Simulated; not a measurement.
## Run report: C$_{2}$H$_{13}$BN$_{2}$Si, geometry relaxation (part 1 of 2)

- system: C$_{2}$H$_{13}$BN$_{2}$Si
- method: RHF/def2-SVP

The input holds or restrains some coordinates. It belongs to a series of runs on one base structure; here: pulled along the bonds that form and break, towards end B. Figures and captions count atoms from 1; the log counts them from 0 in places.

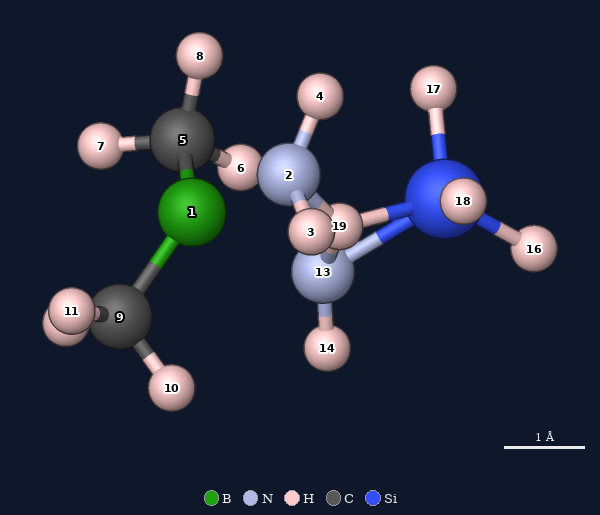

**Figure 1.** The starting structure (ball-and-stick view, seen at a tilt; atoms are numbered from 1 in the order of the input). Bond lengths as drawn: B–C 1.60 Å, C–H 1.11 Å, H–N 1.06 to 1.20 Å, H–Si 1.46 to 1.51 Å and N–Si 1.82 Å.

The input
```yaml
crystal:
  periodic: [false, false, false]
  atoms:
    - { symbol: B, position_ang: [0.0, 0.0, 0.0] }
    - { symbol: "N", position_ang: [0.0, 0.0, 1.9] }
    - { symbol: H, position_ang: [-0.877, -0.2713, 2.43] }
    - { symbol: H, position_ang: [0.877, 0.2713, 2.43] }
    - { symbol: C, position_ang: [1.3856, 0.0, -0.8] }
    - { symbol: H, position_ang: [1.7152, -1.0462, -0.9702] }
    - { symbol: H, position_ang: [1.2491, 0.508, -1.7774] }
    - { symbol: H, position_ang: [2.1552, 0.5381, -0.2082] }
    - { symbol: C, position_ang: [-1.3856, 0.0, -0.8] }
    - { symbol: H, position_ang: [-1.9458, -0.9305, -0.5708] }
    - { symbol: H, position_ang: [-1.9898, 0.8797, -0.4946] }
    - { symbol: H, position_ang: [-1.1839, 0.0508, -1.8903] }
    - { symbol: "N", position_ang: [0.0773, -1.7539, 0.5833] }
    - { symbol: H, position_ang: [-0.441, -2.5119, 0.0539] }
    - { symbol: Si, position_ang: [1.0434, -2.1779, 2.0663] }
    - { symbol: H, position_ang: [1.2276, -3.6248, 2.1308] }
    - { symbol: H, position_ang: [2.3474, -1.5244, 2.0018] }
    - { symbol: H, position_ang: [0.3313, -1.7252, 3.2578] }
    - { symbol: H, position_ang: [0.0501, -1.1365, 1.6091] }
basis:
  gaussian: { orbitals: def2-SVP }
hamiltonian:
  xc: hf
relax:
  f_tol: 0.15
  max_steps: 25
  restrain:
    - { distance: [0, 12], at: 1.55, k: 30.0 }
    - { distance: [18, 1], at: 1.06, k: 30.0 }
    - { distance: [0, 1], at: 2.75, k: 30.0 }
    - { distance: [18, 12], at: 2.26, k: 30.0 }
output:
  orbitals: {}
```

Launched with:
```bash
dft run input.yaml --threads 4 --pin off --max-ram 5120MiB --backend cpu --events-out ev --progress --plain --runs-dir out
```

What the program printed
```
The last accepted step is kept in [file] (removed where the run ends without a failure and the disk answers)
Engine: dft, aarch64-unknown-linux-gnu
Functional definition: HF
  exchange = exact_x
  correlation = 0
1707 factors; integrals over basis functions are off by at most 5.6e-4 eV
mean field evaluation 1: about -13746.1967 eV, gradient 4.6e1 eV
mean field evaluation 2: about -13746.3664 eV, gradient 4.6e1 eV
mean field evaluation 4: about -13752.0667 eV, gradient 5.4e0 eV
mean field evaluation 8: about -13752.1695 eV, gradient 3.3e-1 eV
mean field -13752.16998864 eV, -505.3829255271 hartree, gradient 1.8e-5 eV, S^2 0.000000; 0 other end points of the search recorded, 0 dependent functions left out
the calculation of the forces begins
reference -13752.16998864 eV, -505.3829255271 hartree; 29, 29 occupied and 124, 124 virtual orbitals, 1707 factors
relax step   1: F+E_penalty+E_count = -13752.16998864 eV  Δ(F+E_penalty+E_count) = +0.000e0 eV  max|allowed force component| = 5.192e0 eV/Å  E_restraint = 29.31403140 eV  max|allowed force component, restraints' pulls added| = 3.165e1 eV/Å  Δτ_max = 0.0000 Å  (38 SCF iters, accepted)
  distance B 0 - N 12 = 1.8500 Å
  distance H 18 - N 1 = 1.1742 Å
  distance B 0 - N 1 = 1.9000 Å
  distance H 18 - N 12 = 1.1976 Å
these checks for a lower state are left out or cut short: starts, cluster_reference, orbital_swaps, neighbouring_geometries, increment
1707 factors; integrals over basis functions are off by at most 5.7e-4 eV
mean field evaluation 16: about -13753.0293 eV, gradient 1.2e-2 eV
mean field -13753.21943346 eV, -505.4214919128 hartree, gradient 4.6e-5 eV, S^2 0.000000; 0 other end points of the search recorded, 0 dependent functions left out
[... from here on the field's lines of each further geometry are left out, up to the last ...]
relax step   2: F+E_penalty+E_count = -13753.21943346 eV  Δ(F+E_penalty+E_count) = -1.049e0 eV  max|allowed force component| = 5.151e0 eV/Å  E_restraint = 13.75429623 eV  max|allowed force component, restraints' pulls added| = 1.877e1 eV/Å  Δτ_max = 0.1947 Å  (40 SCF iters, accepted)
relax step   3: F+E_penalty+E_count = -13753.82513955 eV  Δ(F+E_penalty+E_count) = -6.057e-1 eV  max|allowed force component| = 4.360e0 eV/Å  E_restraint = 4.98720895 eV  max|allowed force component, restraints' pulls added| = 9.193e0 eV/Å  Δτ_max = 0.1948 Å  (34 SCF iters, accepted)
relax step   4: F+E_penalty+E_count = -13754.73814058 eV  Δ(F+E_penalty+E_count) = -9.130e-1 eV  max|allowed force component| = 3.059e0 eV/Å  E_restraint = 0.72975824 eV  max|allowed force component, restraints' pulls added| = 2.794e0 eV/Å  Δτ_max = 0.1948 Å  (33 SCF iters, accepted)
relax step   5: F+E_penalty+E_count = -13756.27200799 eV  Δ(F+E_penalty+E_count) = -1.534e0 eV  max|allowed force component| = 2.598e0 eV/Å  E_restraint = 0.09407952 eV  max|allowed force component, restraints' pulls added| = 2.330e0 eV/Å  Δτ_max = 0.1948 Å  (32 SCF iters, accepted)
relax step   6: F+E_penalty+E_count = -13757.45297875 eV  Δ(F+E_penalty+E_count) = -1.181e0 eV  max|allowed force component| = 1.904e0 eV/Å  E_restraint = 0.05689890 eV  max|allowed force component, restraints' pulls added| = 1.960e0 eV/Å  Δτ_max = 0.1949 Å  (33 SCF iters, accepted)
relax step   7: F+E_penalty+E_count = -13758.23508038 eV  Δ(F+E_penalty+E_count) = -7.821e-1 eV  max|allowed force component| = 1.458e0 eV/Å  E_restraint = 0.05330785 eV  max|allowed force component, restraints' pulls added| = 1.128e0 eV/Å  Δτ_max = 0.1948 Å  (31 SCF iters, accepted)
relax step   8: F+E_penalty+E_count = -13758.55615462 eV  Δ(F+E_penalty+E_count) = -3.211e-1 eV  max|allowed force component| = 1.568e0 eV/Å  E_restraint = 0.05232812 eV  max|allowed force component, restraints' pulls added| = 6.572e-1 eV/Å  Δτ_max = 0.2000 Å  (33 SCF iters, accepted)
relax step   9: F+E_penalty+E_count = -13758.79353493 eV  Δ(F+E_penalty+E_count) = -2.374e-1 eV  max|allowed force component| = 1.974e0 eV/Å  E_restraint = 0.03079286 eV  max|allowed force component, restraints' pulls added| = 9.870e-1 eV/Å  Δτ_max = 0.1977 Å  (32 SCF iters, accepted)
relax step  10: F+E_penalty+E_count = -13759.01071914 eV  Δ(F+E_penalty+E_count) = -2.172e-1 eV  max|allowed force component| = 1.808e0 eV/Å  E_restraint = 0.04366639 eV  max|allowed force component, restraints' pulls added| = 6.992e-1 eV/Å  Δτ_max = 0.1991 Å  (32 SCF iters, accepted)
relax step  11: F+E_penalty+E_count = -13759.15083471 eV  Δ(F+E_penalty+E_count) = -1.401e-1 eV  max|allowed force component| = 1.660e0 eV/Å  E_restraint = 0.05240350 eV  max|allowed force component, restraints' pulls added| = 5.238e-1 eV/Å  Δτ_max = 0.2000 Å  (32 SCF iters, accepted)
relax step  12: F+E_penalty+E_count = -13759.23446456 eV  Δ(F+E_penalty+E_count) = -8.363e-2 eV  max|allowed force component| = 1.620e0 eV/Å  E_restraint = 0.05900166 eV  max|allowed force component, restraints' pulls added| = 2.988e-1 eV/Å  Δτ_max = 0.1997 Å  (31 SCF iters, accepted)
relax step  13: F+E_penalty+E_count = -13759.27745045 eV  Δ(F+E_penalty+E_count) = -4.299e-2 eV  max|allowed force component| = 1.260e0 eV/Å  E_restraint = 0.06391900 eV  max|allowed force component, restraints' pulls added| = 2.032e-1 eV/Å  Δτ_max = 0.1999 Å  (32 SCF iters, accepted)
relax step  14: F+E_penalty+E_count = -13759.28716023 eV  Δ(F+E_penalty+E_count) = -9.710e-3 eV  max|allowed force component| = 1.577e0 eV/Å  E_restraint = 0.06551348 eV  max|allowed force component, restraints' pulls added| = 3.119e-1 eV/Å  Δτ_max = 0.1941 Å  (31 SCF iters, accepted)
relax step  15: F+E_penalty+E_count = -13759.29317969 eV  Δ(F+E_penalty+E_count) = -6.019e-3 eV  max|allowed force component| = 1.477e0 eV/Å  E_restraint = 0.05819134 eV  max|allowed force component, restraints' pulls added| = 4.168e-1 eV/Å  Δτ_max = 0.1154 Å  (32 SCF iters, accepted)
relax step  16: F+E_penalty+E_count = -13759.29671107 eV  Δ(F+E_penalty+E_count) = -3.531e-3 eV  max|allowed force component| = 1.393e0 eV/Å  E_restraint = 0.05944305 eV  max|allowed force component, restraints' pulls added| = 2.367e-1 eV/Å  Δτ_max = 0.1291 Å  (32 SCF iters, accepted)
relax step  17: F+E_penalty+E_count = -13759.29478704 eV  Δ(F+E_penalty+E_count) = +1.924e-3 eV  max|allowed force component| = 1.393e0 eV/Å  E_restraint = 0.06455020 eV  max|allowed force component, restraints' pulls added| = 5.659e-1 eV/Å  Δτ_max = 0.1596 Å  (32 SCF iters, rejected (line search))
the calculation of the forces begins
reference -13759.31215342 eV, -505.6453952415 hartree; 29, 29 occupied and 124, 124 virtual orbitals, 1707 factors
relax step  18: F+E_penalty+E_count = -13759.31215342 eV  Δ(F+E_penalty+E_count) = -1.544e-2 eV  max|allowed force component| = 1.365e0 eV/Å  E_restraint = 0.06268849 eV  max|allowed force component, restraints' pulls added| = 5.835e-2 eV/Å  Δτ_max = 0.0798 Å  (33 SCF iters, accepted)
```

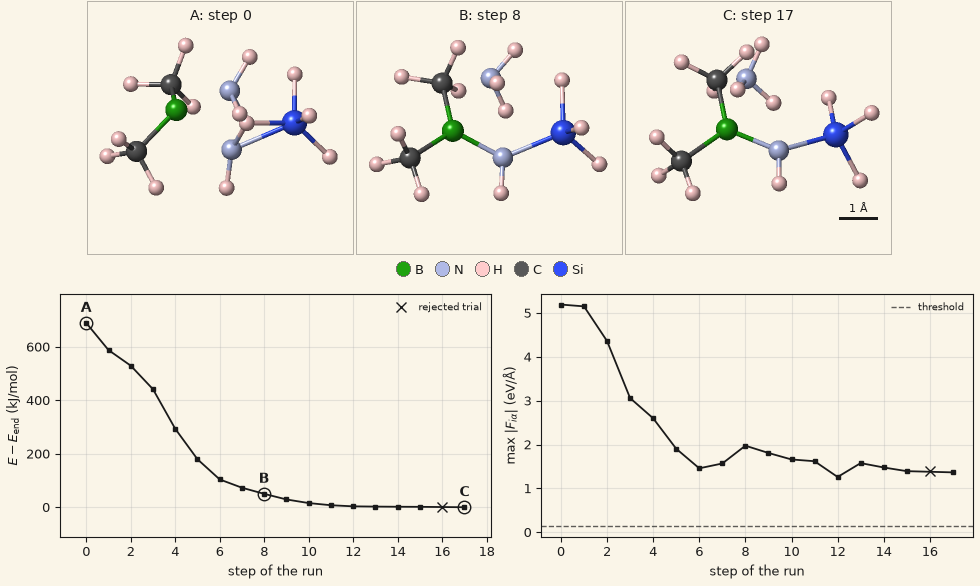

**Figure 2.** Frames of the restrained relaxation (ball-and-stick view, seen at a tilt) above the curves, on which the letters mark them (the first geometry is step 0 here and step 1 in the log).

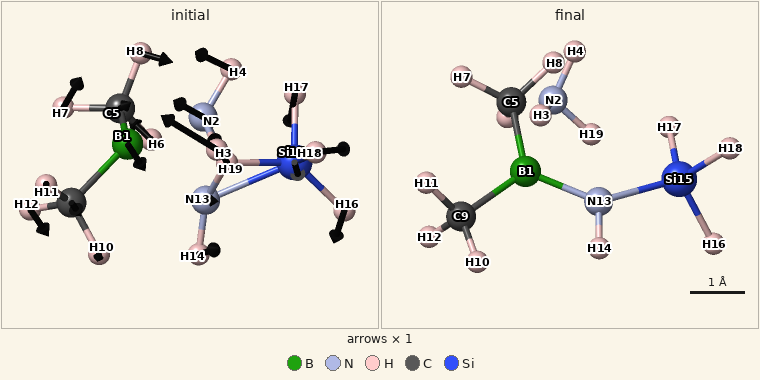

**Figure 3.** Before (left) and after (right) the restrained relaxation, at one scale (ball-and-stick view, seen at a tilt). The black arrows give the displacements, at true length. The energy falls by 689.1 kJ/mol in 17 geometry steps. The largest force component goes from 5.2 to 1.4 eV/Å. The line search rejected the trial step at point 16 (counted from 0) and went back. The atom that moves furthest after the best rigid fit is H3 (1.52 Å). Largest moves by element: H 1.52 Å, N 1.00 Å, Si 0.81 Å, B 0.76 Å, C 0.46 Å. Among the contacts that change: Si15–H19 1.510 → 3.207 Å, N13–H19 1.198 → 2.269 Å, B1–N13 1.850 → 1.495 Å, N2–H19 1.174 → 1.027 Å. Bonds break: N13–H19 (1.20 → 2.27 Å), Si15–H19 (1.51 → 3.21 Å). Among the angles that change: H3–N2–H19 84.9° → 107.9°, H3–N2–H4 120.0° → 107.4°, H14–N13–Si15 120.0° → 114.0°. (Atoms are counted from 1 in the order of the input.)

```
  distance B 0 - N 12 = 1.4955 Å
  distance H 18 - N 1 = 1.0270 Å
  distance B 0 - N 1 = 2.7559 Å
  distance H 18 - N 12 = 2.2691 Å
1707 factors; integrals over basis functions are off by at most 6.7e-4 eV
mean field -13759.31215342 eV, -505.6453952415 hartree, gradient 3.7e-5 eV, S^2 0.000000; 1 other end points of the search recorded, 0 dependent functions left out
the calculation of the forces begins
reference -13759.31215342 eV, -505.6453952415 hartree; 29, 29 occupied and 124, 124 virtual orbitals, 1707 factors
Total energy: -13759.31215342 eV, -505.6453952415 hartree
Atom 0 at     0.090254    -0.715652    -0.153534 Å, force     0.069582    -1.365066     0.863785 eV/Å
Atom 1 at    -0.480918     0.828092     2.056744 Å, force    -0.006688    -0.880111     0.273246 eV/Å
Atom 2 at    -1.384174     1.133062     2.377471 Å, force     0.009973     0.002194    -0.006777 eV/Å
Atom 3 at     0.208772     1.248632     2.655901 Å, force    -0.000937     0.000025    -0.003104 eV/Å
Atom 4 at     1.453556     0.022074    -0.508497 Å, force    -0.023496    -0.052889     0.041311 eV/Å
Atom 5 at     1.970311    -0.542807    -1.293435 Å, force     0.002672     0.004452    -0.012742 eV/Å
Atom 6 at     1.276547     1.026961    -0.893624 Å, force    -0.000898     0.011379    -0.000876 eV/Å
Atom 7 at     2.141891     0.097506     0.334635 Å, force     0.013829     0.008213     0.003814 eV/Å
Atom 8 at    -1.249832    -0.358423    -0.929968 Å, force     0.016981    -0.010478     0.003536 eV/Å
Atom 9 at    -2.129944    -0.902116    -0.577021 Å, force    -0.009655     0.006264    -0.002191 eV/Å
Atom 10 at    -1.455424     0.711025    -0.859929 Å, force    -0.012105     0.014250    -0.011266 eV/Å
Atom 11 at    -1.124308    -0.588743    -1.994254 Å, force     0.003584    -0.003610     0.002771 eV/Å
Atom 12 at     0.077771    -1.890659     0.771438 Å, force     0.016067     1.086488    -1.217036 eV/Å
Atom 13 at    -0.825709    -2.325739     0.826173 Å, force     0.007223    -0.015035     0.022035 eV/Å
Atom 14 at     1.342625    -2.788560     1.555057 Å, force     0.031148    -0.030830     0.022196 eV/Å
Atom 15 at     1.132126    -4.242353     1.342508 Å, force    -0.011878     0.010800    -0.004766 eV/Å
Atom 16 at     2.669179    -2.407266     1.029616 Å, force    -0.005061     0.017157    -0.020533 eV/Å
Atom 17 at     1.350896    -2.570282     3.026794 Å, force     0.002208     0.023311    -0.008813 eV/Å
Atom 18 at    -0.427519    -0.189451     2.185425 Å, force    -0.102548     1.173487     0.055410 eV/Å
Dipole moment:    -0.212518    -0.003611     0.305101 e Å
```

Trajectory as extended XYZ (Å, eV, eV/Å), 18 frames, from step=1 to step=18
```
19
Properties=species:S:1:pos:R:3:forces:R:3 step=1 energy=-13752.16999
B     0.0000    0.0000    0.0000    0.0489  -5.1919   1.4755
N     0.0000    0.0000    1.9000    0.6736   2.1678   0.3948
H    -0.8770   -0.2713    2.4300    1.8069   2.1214  -0.5084
H     0.8770    0.2713    2.4300   -2.7123   0.3790  -0.4587
C     1.3856    0.0000   -0.8000    0.6246   1.6920   0.2194
H     1.7152   -1.0462   -0.9702   -0.2691   0.9670   0.0900
H     1.2491    0.5080   -1.7774    0.4059  -0.1195   0.5339
H     2.1552    0.5381   -0.2082    0.0608  -0.3064  -0.6607
C    -1.3856    0.0000   -0.8000   -0.4778   1.0781   0.5546
H    -1.9458   -0.9305   -0.5708    0.1632   0.8203  -0.2046
H    -1.9898    0.8797   -0.4946   -0.0746  -0.4775  -0.4962
H    -1.1839    0.0508   -1.8903   -0.2458   0.0271   0.6542
N     0.0773   -1.7539    0.5833    0.0010  -3.7505  -1.5147
H    -0.4410   -2.5119    0.0539    1.1565   1.2397   1.5112
Si    1.0434   -2.1779    2.0663    2.1159  -3.4198  -0.8764
H     1.2276   -3.6248    2.1308    0.1045  -0.5099   0.0118
H     2.3474   -1.5244    2.0018    0.3969   0.1668   0.2025
H     0.3313   -1.7252    3.2578    0.1825  -0.9152   0.8422
H     0.0501   -1.1365    1.6091   -3.9618   4.0316  -1.7704
19
Properties=species:S:1:pos:R:3:forces:R:3 step=2 energy=-13753.21943
B     0.0039   -0.1418   -0.1334    0.1423  -5.0631   1.4712
N    -0.0004    0.0396    2.0466   -0.8966  -1.4070  -3.6753
H    -0.8770   -0.2424    2.4620    0.2314   2.1380   1.6198
H     0.8704    0.2886    2.4656   -0.7721   0.5143   1.4467
C     1.4043    0.0121   -0.8123    0.5229   1.0428  -0.1763
H     1.7173   -1.0333   -0.9728    0.1361   0.8397  -0.1245
H     1.2571    0.5111   -1.7775    0.4965   0.1541   0.1207
H     2.1593    0.5384   -0.2124    0.0063  -0.0822  -0.3484
C    -1.4013    0.0054   -0.8084   -0.4037   0.4813   0.1913
H    -1.9490   -0.9212   -0.5749   -0.1460   0.6234  -0.2756
H    -1.9920    0.8792   -0.4979    0.0813  -0.1997  -0.2803
H    -1.1912    0.0522   -1.8874   -0.4333   0.0747   0.1883
N     0.1070   -1.7999    0.4460    1.1294   0.2734   2.3700
H    -0.4437   -2.5294    0.0412   -0.1078  -0.2289  -0.1326
Si    1.0430   -2.1936    2.0330    0.7773  -2.5838  -1.8462
H     1.2288   -3.6352    2.1294    0.1452  -0.5809  -0.0898
H     2.3509   -1.5246    2.0043    0.1594   0.1332   0.0817
H     0.3387   -1.7441    3.2617    0.3700  -1.2798   0.3718
H     0.0101   -1.0159    1.7388   -1.4385   5.1505  -0.9125
19
Properties=species:S:1:pos:R:3:forces:R:3 step=3 energy=-13753.82514
B     0.0101   -0.2758   -0.2470    0.2059  -4.3602   1.9173
N    -0.0180    0.0630    2.1342   -0.7218   1.0653  -3.3385
H    -0.8897   -0.2157    2.4993   -1.0594   2.3204   2.7752
H     0.8731    0.2974    2.4964   -0.5215   0.6071   1.8622
C     1.4134    0.0199   -0.8205    0.5397   0.5474  -0.4973
H     1.7229   -1.0228   -0.9768    0.5400   0.7827  -0.3429
H     1.2640    0.5153   -1.7784    0.5314   0.3240  -0.1378
H     2.1575    0.5389   -0.2137   -0.0809   0.0732  -0.0941
C    -1.4075    0.0063   -0.8116   -0.2587  -0.1073  -0.1880
H    -1.9538   -0.9145   -0.5791   -0.4423   0.4585  -0.3343
H    -1.9879    0.8785   -0.4986    0.2910  -0.0250  -0.0699
H    -1.1990    0.0538   -1.8872   -0.6063   0.0903  -0.0965
N     0.1492   -1.8249    0.3329    1.5270   1.0137   3.2414
H    -0.4555   -2.5425    0.0263   -0.7293  -0.5151  -0.3089
Si    1.0425   -2.2142    2.0027    0.0591  -1.4632  -2.4234
H     1.2310   -3.6452    2.1268    0.1402  -0.7226  -0.1810
H     2.3506   -1.5240    2.0040   -0.0316   0.0415   0.0047
H     0.3455   -1.7646    3.2618    0.4125  -1.4195  -0.1304
H    -0.0123   -0.8837    1.8800    0.2048   1.2889  -1.6577
19
Properties=species:S:1:pos:R:3:forces:R:3 step=4 energy=-13754.73814
B     0.0279   -0.4460   -0.3402    0.3413  -1.8436   1.8965
N    -0.0463    0.1693    2.2233   -1.9803  -1.0374  -3.0580
H    -0.9391   -0.1215    2.6002    0.2715   2.5482   2.3632
H     0.8638    0.3449    2.5617   -0.2593   0.7621   2.1317
C     1.4261    0.0264   -0.8369    0.0378  -0.1110  -0.4178
H     1.7573   -1.0015   -0.9983    1.0249   0.5878  -0.6104
H     1.2807    0.5299   -1.7865    0.4372   0.3841  -0.2212
H     2.1495    0.5445   -0.2115   -0.1925   0.1535   0.1070
C    -1.4061   -0.0088   -0.8181    0.2992  -0.8020  -0.3022
H    -1.9789   -0.9067   -0.5927   -0.7698   0.2020  -0.3740
H    -1.9641    0.8753   -0.4945    0.6243  -0.0426   0.1550
H    -1.2223    0.0548   -1.8958   -0.6554   0.0537  -0.2322
N     0.2144   -1.8808    0.2318    0.4152   0.0377   3.0590
H    -0.4894   -2.5663    0.0190   -0.2497   0.1279   0.1403
Si    1.0453   -2.2489    1.9416    0.0807  -0.5702  -2.1072
H     1.2368   -3.6733    2.1148    0.1169  -0.7262  -0.3455
H     2.3447   -1.5260    1.9992   -0.1809  -0.1025  -0.1553
H     0.3615   -1.8196    3.2401    0.2635  -1.1967  -0.7098
H    -0.0256   -0.8002    1.9944    0.3756   1.5751  -1.3191
19
Properties=species:S:1:pos:R:3:forces:R:3 step=5 energy=-13756.27201
B     0.0535   -0.5474   -0.3469    0.1576  -0.9714   1.0237
N    -0.1018    0.2625    2.2559    0.3635  -1.2727  -2.4258
H    -0.9507    0.0364    2.7136   -0.3826   1.8808   2.3303
H     0.8183    0.4233    2.6493   -1.3285   0.4796   1.2985
C     1.4357    0.0207   -0.8517   -0.1148  -0.4147  -0.1545
H     1.8422   -0.9713   -1.0508    0.9152   0.4245  -0.5202
H     1.2991    0.5530   -1.7909    0.1990   0.2767  -0.0293
H     2.1286    0.5560   -0.2042   -0.2171   0.1022   0.1375
C    -1.3880   -0.0538   -0.8259    0.2644  -0.8172  -0.2800
H    -2.0341   -0.9073   -0.6210   -0.5862   0.1443  -0.2780
H    -1.8984    0.8565   -0.4788    0.7440  -0.2064   0.2208
H    -1.2570    0.0447   -1.9106   -0.4112  -0.0189  -0.0790
N     0.2317   -1.9559    0.2274    0.9641   1.1650   2.5980
H    -0.5187   -2.5785    0.0535   -0.7474  -0.4331   0.0988
Si    1.0710   -2.2976    1.8775   -0.3695  -0.5178  -1.6386
H     1.2503   -3.7290    2.0752    0.2230  -0.5341  -0.3912
H     2.3379   -1.5393    1.9765   -0.0029  -0.0883  -0.2844
H     0.3765   -1.9092    3.1711    0.0640  -0.6900  -0.7007
H    -0.0600   -0.7183    2.0324    0.2654   1.4914  -0.9257
```

Cost: the run behind this (19 atoms in its input) took 37 s on 4 threads of Arm Neoverse V1, with a peak memory of 0.44 GiB. The host was shared, and the program was a development build.
